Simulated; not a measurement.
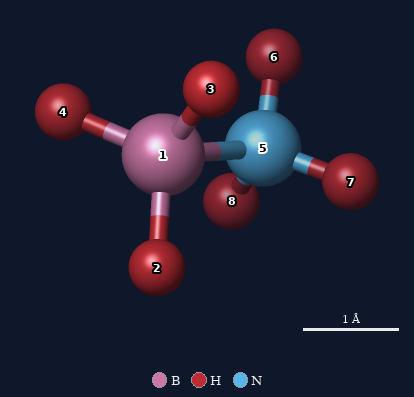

The input geometry (ball-and-stick view, seen at a tilt; atoms are numbered from 1 in the order of the input). Bond lengths as drawn: B–H 1.22 Å, B–N 1.65 Å and H–N 1.02 Å.

# Nudged elastic band of BNH6

The run: nudged elastic band of BNH6. Method and program: RKS r2SCAN-D4/def2-SVP.

It belongs to a series of runs on one base structure; here: band between the two ends. Figures and captions count atoms from 1; the log counts them from 0 in places.

Output:
```
Engine: dft, aarch64-unknown-linux-gnu
Functional definition: r2SCAN
  parameter k0 = 0.174
  parameter k1 = 0.065
  parameter a1 = 4.9479
  exchange = r2scan_x(k0 = k0, k1 = k1, a1 = a1)
  correlation = r2scan_c
674 factors; their error is unknown
mean field evaluation 1: about -2255.8013 eV, gradient 4.6e1 eV
mean field evaluation 2: about -2252.7533 eV, gradient 6.0e1 eV
mean field evaluation 4: about -2261.0124 eV, gradient 1.6e0 eV
mean field evaluation 8: about -2261.0225 eV, gradient 3.7e-2 eV
mean field evaluation 16: about -2260.9976 eV, gradient 1.5e-5 eV
mean field -2260.99762796 eV, -83.0901302683 hartree, gradient 1.5e-5 eV, S^2 0.000000; 0 other end points of the search recorded, 0 dependent functions left out
the calculation of the forces begins
reference -2260.99763664 eV, -83.0901305871 hartree; 9, 9 occupied and 49, 49 virtual orbitals, 674 factors
674 factors; their error is unknown
mean field -2260.90971334 eV, -83.0868994655 hartree, gradient 2.8e-5 eV, S^2 0.000000; 0 other end points of the search recorded, 0 dependent functions left out
[... from here on the field's lines of each further geometry are left out, up to the last ...]
NEB iter   1: max|band force component| = 7.196e0 eV/Å  barrier→ = 4.5824 eV  barrier← = 4.4933 eV  Δτ_max = 0.2000 Å  (214 SCF iters)
NEB iter   2: max|band force component| = 4.459e0 eV/Å  barrier→ = 3.2372 eV  barrier← = 3.1482 eV  Δτ_max = 0.2000 Å  (188 SCF iters)
NEB iter   3: max|band force component| = 3.442e0 eV/Å  barrier→ = 2.3465 eV  barrier← = 2.2575 eV  Δτ_max = 0.2000 Å  (201 SCF iters)
NEB iter   4: max|band force component| = 2.808e0 eV/Å  barrier→ = 1.8986 eV  barrier← = 1.8095 eV  Δτ_max = 0.1029 Å  (189 SCF iters)
NEB iter   5: max|band force component| = 1.510e0 eV/Å  barrier→ = 1.8905 eV  barrier← = 1.8014 eV  Δτ_max = 0.0998 Å  (185 SCF iters)
NEB iter   6: max|band force component| = 9.952e-1 eV/Å  barrier→ = 1.7837 eV  barrier← = 1.6946 eV  Δτ_max = 0.0995 Å  (185 SCF iters)
NEB iter   7: max|band force component| = 6.349e-1 eV/Å  barrier→ = 1.6694 eV  barrier← = 1.5804 eV  Δτ_max = 0.0998 Å  (184 SCF iters)
NEB iter   8: max|band force component| = 5.722e-1 eV/Å  barrier→ = 1.5780 eV  barrier← = 1.4890 eV  Δτ_max = 0.1834 Å  (177 SCF iters)
NEB iter   9: max|band force component| = 1.356e0 eV/Å  barrier→ = 1.5349 eV  barrier← = 1.4459 eV  Δτ_max = 0.1002 Å  (179 SCF iters)
NEB iter  10: max|band force component| = 2.824e0 eV/Å  barrier→ = 1.5161 eV  barrier← = 1.4270 eV  Δτ_max = 0.0501 Å  (188 SCF iters)
NEB iter  11: max|band force component| = 8.565e-1 eV/Å  barrier→ = 1.5258 eV  barrier← = 1.4368 eV  CI = image 3  Δτ_max = 0.0996 Å  (173 SCF iters)
NEB iter  12: max|band force component| = 3.784e-1 eV/Å  barrier→ = 1.5873 eV  barrier← = 1.4982 eV  CI = image 3  Δτ_max = 0.0468 Å  (192 SCF iters)
NEB iter  13: max|band force component| = 3.459e-1 eV/Å  barrier→ = 1.5858 eV  barrier← = 1.4967 eV  CI = image 3  Δτ_max = 0.0301 Å  (184 SCF iters)
NEB iter  14: max|band force component| = 1.962e-1 eV/Å  barrier→ = 1.5833 eV  barrier← = 1.4943 eV  CI = image 3  Δτ_max = 0.0075 Å  (175 SCF iters)
NEB iter  15: max|band force component| = 6.631e-2 eV/Å  barrier→ = 1.5823 eV  barrier← = 1.4932 eV  CI = image 3  Δτ_max = 0.0079 Å  (161 SCF iters)
the calculation of the forces begins
reference -2260.90482457 eV, -83.0867198064 hartree; 9, 9 occupied and 49, 49 virtual orbitals, 674 factors
674 factors; their error is unknown
mean field -2259.41551648 eV, -83.0319887438 hartree, gradient 1.4e-5 eV, S^2 0.000000; 1 other end points of the search recorded, 0 dependent functions left out
the calculation of the forces begins
reference -2259.41552482 eV, -83.0319890501 hartree; 9, 9 occupied and 49, 49 virtual orbitals, 674 factors
NEB iter  16: max|band force component| = 1.732e-2 eV/Å  barrier→ = 1.5820 eV  barrier← = 1.4929 eV  CI = image 3  Δτ_max = 0.0000 Å  (315 SCF iters)
```

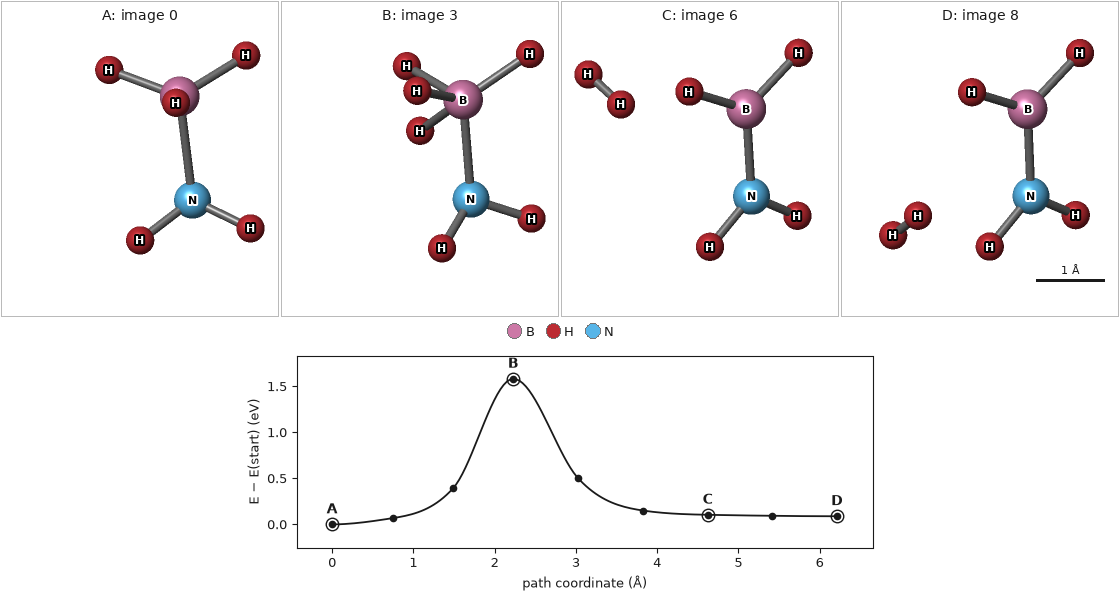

Images of the last band (counted from 0; ball-and-stick, seen at a tilt) above the energy along the path; the line is a cubic interpolation that uses the forces. The highest image is number 3, 1.582 eV above the start and 1.493 eV above the end (the climbing image); the end lies 0.089 eV above the start. The path is 6.22 Å long. The band converged in 16 iterations.

```
Total energy: -2259.43285999 eV, -83.0326261060 hartree
Atom 0 at     0.016419    -0.360545     0.101986 Å, force     0.016737    -0.021836     0.011741 eV/Å
Atom 1 at    -0.273972     0.339423     1.259972 Å, force    -0.000765     0.003294     0.002980 eV/Å
Atom 2 at     1.063803     0.140963    -0.239161 Å, force    -0.003701     0.002812    -0.005871 eV/Å
Atom 3 at    -0.978326    -0.177737    -0.562490 Å, force    -0.004253     0.003022    -0.001534 eV/Å
Atom 4 at     0.146252    -1.795852     0.731843 Å, force    -0.012998    -0.001391    -0.008376 eV/Å
Atom 5 at    -0.579572    -2.467673     0.508415 Å, force     0.001910     0.000782    -0.003311 eV/Å
Atom 6 at     1.067948    -2.217922     0.741944 Å, force     0.005593     0.004591     0.001050 eV/Å
Atom 7 at    -0.146753    -0.624259     1.454889 Å, force    -0.002522     0.008726     0.003320 eV/Å
Dipole moment:     0.027803    -0.402523     0.218417 e Å
this run last wrote the band of iteration 16 to [file]
```

The last band as extended XYZ (Å, eV, eV/Å):
```
8
Properties=species:S:1:pos:R:3:forces:R:3 image=0 energy=-2261.01481
B     0.0389   -0.1246    0.1607    0.0000  -0.0028   0.0021
H     0.2520    0.6367    1.0947    0.0013  -0.0027  -0.0006
H     0.9377   -0.1383   -0.6695   -0.0018  -0.0025   0.0007
H    -1.0739    0.0090   -0.3305    0.0005  -0.0015   0.0024
N     0.0401   -1.6306    0.8229    0.0001   0.0053  -0.0038
H    -0.1410   -2.3480    0.1180    0.0018   0.0011  -0.0012
H     0.9399   -1.8466    1.2566    0.0004   0.0020   0.0012
H    -0.6780   -1.7212    1.5444   -0.0023   0.0010  -0.0009
8
Properties=species:S:1:pos:R:3:forces:R:3 image=1 energy=-2260.94675
B     0.0307   -0.1223    0.1487    0.0012   0.0057   0.0050
H    -0.0290    0.6387    1.1039    0.0473   0.0348  -0.0101
H     1.0716   -0.0213   -0.4833   -0.0143  -0.0293  -0.0445
H    -0.9703   -0.0911   -0.5525   -0.0178   0.0062   0.0264
N     0.0523   -1.6394    0.8242   -0.0060   0.0115   0.0138
H    -0.4401   -2.3285    0.2536    0.0416   0.0058  -0.0454
H     1.0034   -1.9834    0.9660    0.0033   0.0384   0.0400
H    -0.4029   -1.6163    1.7368   -0.0553  -0.0731   0.0150
8
Properties=species:S:1:pos:R:3:forces:R:3 image=2 energy=-2260.62326
B    -0.0029   -0.1632    0.1111   -0.0490   0.3236   0.0036
H    -0.2794    0.4739    1.1340   -0.0004   0.2470  -0.2393
H     1.0968    0.1338   -0.3110    0.0253  -0.0203  -0.1835
H    -0.9299   -0.1673   -0.6738    0.0443  -0.0225  -0.1825
N     0.1092   -1.6895    0.7776   -0.0516   0.1973   0.1101
H    -0.6029   -2.3709    0.5128   -0.0184   0.1515   0.0643
H     1.0258   -2.1386    0.7748   -0.0515   0.1522   0.0628
H    -0.1009   -1.2418    1.6719    0.1012  -1.0287   0.3644
8
Properties=species:S:1:pos:R:3:forces:R:3 image=3 energy=-2259.43285
B     0.0164   -0.3605    0.1020    0.0167  -0.0218   0.0117
H    -0.2740    0.3394    1.2600   -0.0008   0.0033   0.0030
H     1.0638    0.1410   -0.2392   -0.0037   0.0028  -0.0059
H    -0.9783   -0.1777   -0.5625   -0.0043   0.0030  -0.0015
N     0.1463   -1.7959    0.7318   -0.0130  -0.0014  -0.0084
H    -0.5796   -2.4677    0.5084    0.0019   0.0008  -0.0033
H     1.0679   -2.2179    0.7419    0.0056   0.0046   0.0010
H    -0.1468   -0.6243    1.4549   -0.0025   0.0087   0.0033
8
Properties=species:S:1:pos:R:3:forces:R:3 image=4 energy=-2260.51370
B     0.0765   -0.5855   -0.1235    0.0812  -0.2959  -0.3166
H    -0.2920    0.4859    1.6397   -0.0817   0.2132   0.4357
H     1.0689    0.0940   -0.2524    0.0138  -0.0672  -0.0154
H    -0.9945   -0.1802   -0.5134    0.0070  -0.0676  -0.0048
N     0.1912   -1.9002    0.3596    0.0672  -0.1405  -0.4394
H    -0.6029   -2.5166    0.4716    0.0023  -0.0731  -0.0167
H     1.0674   -2.2964    0.6728    0.0235  -0.0686   0.0005
H    -0.1988   -0.2645    1.7429   -0.1133   0.4998   0.3566
8
Properties=species:S:1:pos:R:3:forces:R:3 image=5 energy=-2260.86396
B     0.0935   -0.6341   -0.2856    0.0015  -0.0237  -0.0333
H    -0.3740    0.6234    2.2332   -0.0156   0.0419   0.0873
H     1.0775    0.0647   -0.3534    0.0086  -0.0165  -0.0292
H    -1.0009   -0.2237   -0.5939    0.0043  -0.0176  -0.0278
N     0.2241   -1.9462    0.1618    0.0125  -0.0182  -0.0161
H    -0.5586   -2.5821    0.2619   -0.0015  -0.0044  -0.0224
H     1.1073   -2.3491    0.4529    0.0041  -0.0073  -0.0188
H    -0.2532   -0.1164    2.1206   -0.0138   0.0458   0.0604
8
Properties=species:S:1:pos:R:3:forces:R:3 image=6 energy=-2260.91032
B     0.0974   -0.6095   -0.4854    0.0037  -0.0003  -0.0052
H    -0.4034    0.3995    2.9101   -0.0013  -0.0026   0.0131
H     1.0739    0.0974   -0.5758    0.0008  -0.0014  -0.0082
H    -0.9962   -0.2426   -0.8470    0.0005  -0.0021  -0.0073
N     0.2357   -1.8825    0.0581   -0.0031   0.0021  -0.0014
H    -0.5371   -2.5298    0.1645    0.0004   0.0006   0.0026
H     1.1201   -2.2573    0.3819    0.0001   0.0009   0.0011
H    -0.2746   -0.1387    2.3909   -0.0011   0.0028   0.0053
8
Properties=species:S:1:pos:R:3:forces:R:3 image=7 energy=-2260.92117
B     0.1153   -0.5764   -0.6816    0.0001  -0.0010  -0.0024
H    -0.4058    0.0077    3.2367   -0.0002  -0.0036   0.0041
H     1.0930    0.1160   -0.8427    0.0010  -0.0011  -0.0049
H    -0.9553   -0.3004   -1.1707    0.0006  -0.0005  -0.0038
N     0.2247   -1.7256    0.0950   -0.0003   0.0021   0.0006
H    -0.5500   -2.3550    0.2721   -0.0007   0.0027   0.0026
H     1.0894   -2.0219    0.5335   -0.0005   0.0027   0.0024
H    -0.2954   -0.3078    2.5551    0.0000  -0.0013   0.0013
8
Properties=species:S:1:pos:R:3:forces:R:3 image=8 energy=-2260.92576
B     0.1498   -0.5950   -0.8585    0.0002  -0.0157   0.0267
H    -0.4357   -0.3409    3.4489    0.0028  -0.0026  -0.0209
H     1.1542    0.0091   -1.1549    0.0005  -0.0064  -0.0027
H    -0.9055   -0.3979   -1.4144    0.0003   0.0000   0.0029
N     0.2097   -1.5460    0.1567    0.0033   0.0080  -0.0140
H    -0.5891   -2.0934    0.4571    0.0030   0.0031  -0.0090
H     1.0601   -1.7723    0.6606   -0.0073   0.0107  -0.0043
H    -0.3277   -0.4272    2.7019   -0.0027   0.0028   0.0214
```

The run was set up as follows.

Input:
```yaml
crystal:
  periodic: [false, false, false]
  atoms:
    - { symbol: B, position_ang: [0.038879, -0.124585, 0.160712] }
    - { symbol: H, position_ang: [0.25202, 0.636691, 1.094726] }
    - { symbol: H, position_ang: [0.937726, -0.138313, -0.669471] }
    - { symbol: H, position_ang: [-1.073866, 0.009036, -0.330456] }
    - { symbol: "N", position_ang: [0.040071, -1.630553, 0.82289] }
    - { symbol: H, position_ang: [-0.140961, -2.348046, 0.117964] }
    - { symbol: H, position_ang: [0.939894, -1.84659, 1.256596] }
    - { symbol: H, position_ang: [-0.677965, -1.721242, 1.544437] }
basis:
  gaussian: { orbitals: def2-SVP }
hamiltonian:
  xc: r2scan
  dispersion: d4
neb:
  order_check: false
  images: 7
  f_tol: 0.05
  max_iterations: 60
  final_atoms:
    - { symbol: B, position_ang: [0.14978913, -0.59500561, -0.85849257] }
    - { symbol: H, position_ang: [-0.435731, -0.34085592, 3.44888776] }
    - { symbol: H, position_ang: [1.15421616, 0.0090986, -1.15485912] }
    - { symbol: H, position_ang: [-0.90552782, -0.39786814, -1.41440067] }
    - { symbol: "N", position_ang: [0.20974304, -1.54601987, 0.15665546] }
    - { symbol: H, position_ang: [-0.58908966, -2.09342645, 0.45707727] }
    - { symbol: H, position_ang: [1.06006069, -1.77228444, 0.66062074] }
    - { symbol: H, position_ang: [-0.32766255, -0.42724017, 2.70190913] }
  initial_path:
    images:
      - { positions_ang: [[0.038879, -0.124585, 0.160712], [0.25202, 0.636691, 1.094726], [0.937726, -0.138313, -0.669471], [-1.073866, 0.009036, -0.330456], [0.040071, -1.630553, 0.82289], [-0.140961, -2.348046, 0.117964], [0.939894, -1.84659, 1.256596], [-0.677965, -1.721242, 1.544437]] }
      - { positions_ang: [[0.01661056, -0.0966069, 0.11658088], [0.18548765, 0.48205577, 1.20190853], [0.94457584, -0.09891375, -0.66098762], [-1.07874927, -0.01033469, -0.39422258], [0.05909203, -1.6603313, 0.76682922], [-0.20104789, -2.39590588, 0.11259125], [0.88218273, -1.8737304, 1.30571517], [-0.49235366, -1.50983485, 1.54898316]] }
      - { positions_ang: [[-0.00565789, -0.0686288, 0.07244976], [0.1189553, 0.32742054, 1.30909105], [0.95142568, -0.05951449, -0.65250423], [-1.08363253, -0.02970538, -0.45798917], [0.07811307, -1.69010961, 0.71076844], [-0.26113477, -2.44376576, 0.1072185], [0.82447146, -1.90087079, 1.35483434], [-0.30674232, -1.29842771, 1.55352931]] }
      - { positions_ang: [[-0.02792633, -0.04065071, 0.02831863], [0.05242295, 0.17278531, 1.41627358], [0.95827552, -0.02011524, -0.64402085], [-1.0885158, -0.04907607, -0.52175575], [0.0971341, -1.71988791, 0.65470766], [-0.32122166, -2.49162563, 0.10184575], [0.76676019, -1.92801119, 1.40395351], [-0.12113098, -1.08702056, 1.55807547]] }
      - { positions_ang: [[-0.05019477, -0.01267261, -0.01581249], [-0.01410939, 0.01815008, 1.52345611], [0.96512536, 0.01928402, -0.63553747], [-1.09339906, -0.06844676, -0.58552233], [0.11615514, -1.74966621, 0.59864688], [-0.38130854, -2.53948551, 0.096473], [0.70904892, -1.95515159, 1.45307269], [0.06448036, -0.87561342, 1.56262162]] }
      - { positions_ang: [[-0.0001988, -0.15825586, -0.22648251], [-0.11951479, -0.07160142, 2.00481402], [1.01239806, 0.01673766, -0.76536788], [-1.04643125, -0.1508021, -0.79274192], [0.13955211, -1.69875463, 0.48814902], [-0.43325382, -2.42797075, 0.18662406], [0.79680186, -1.9094348, 1.2549597], [-0.03355537, -0.7635201, 1.8474435]] }
      - { positions_ang: [[0.04979718, -0.30383911, -0.43715253], [-0.2249202, -0.16135292, 2.48617193], [1.05967076, 0.01419131, -0.8951983], [-0.99946344, -0.23315745, -0.9999615], [0.16294909, -1.64784304, 0.37765117], [-0.4851991, -2.31645598, 0.27677513], [0.8845548, -1.86371801, 1.05684671], [-0.13159109, -0.65142679, 2.13226538]] }
      - { positions_ang: [[0.09979315, -0.44942236, -0.64782255], [-0.3303256, -0.25110442, 2.96752985], [1.10694346, 0.01164495, -1.02502871], [-0.95249563, -0.31551279, -1.20718109], [0.18634607, -1.59693146, 0.26715332], [-0.53714438, -2.20494122, 0.3669262], [0.97230774, -1.81800122, 0.85873373], [-0.22962682, -0.53933348, 2.41708725]] }
      - { positions_ang: [[0.14978913, -0.59500561, -0.85849257], [-0.435731, -0.34085592, 3.44888776], [1.15421616, 0.0090986, -1.15485912], [-0.90552782, -0.39786814, -1.41440067], [0.20974304, -1.54601987, 0.15665546], [-0.58908966, -2.09342645, 0.45707727], [1.06006069, -1.77228444, 0.66062074], [-0.32766255, -0.42724017, 2.70190913]] }
```

Launched with:
```bash
dft run input.yaml --threads 1 --pin off --max-ram 2048MiB --backend cpu --events-out ev --progress --plain --runs-dir out
```

Results in brief:

- outcome: converged
- highest image above the start: 1.582 eV
- highest image above the end: 1.493 eV
- hardware: 1 thread of Arm Neoverse V2, 24 GiB of memory available, shared host
- wall time: 2.9 min
- peak memory: 0.11 GiB

Whether the highest image is a saddle point, and of what order, was not checked.
